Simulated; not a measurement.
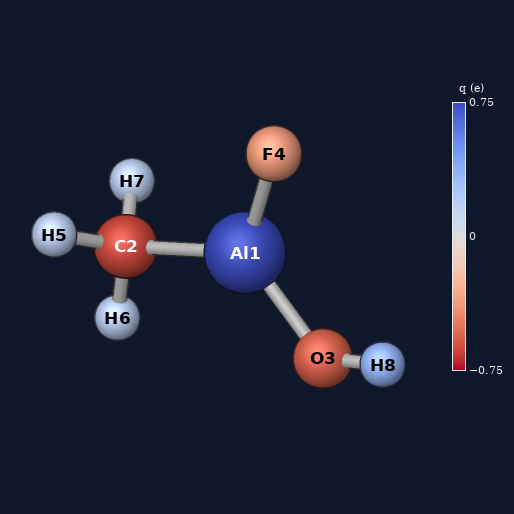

Atoms are coloured by their Mulliken charges. The geometry was computed by an optimisation with PBE0-D4/def2-TZVP. Level of theory: RKS PBE0-D4/def2-TZVP.

Give the Mulliken charges atom by atom.

| atom | value (e) |
| --- | --- |
| Al1 | 0.74 |
| C2 | −0.62 |
| O3 | −0.54 |
| F4 | −0.36 |
| H5 | 0.15 |
| H6 | 0.16 |
| H7 | 0.15 |
| H8 | 0.32 |

Mulliken values depend strongly on the basis set and can even reverse the polarity of a bond.

Timing: the PBE0-D4/def2-TZVP vibrational analysis behind this (8 atoms in its input) took 61 s of wall time on 8 threads of Intel Xeon at 2.5 GHz. The host was shared, and the program was a development build.
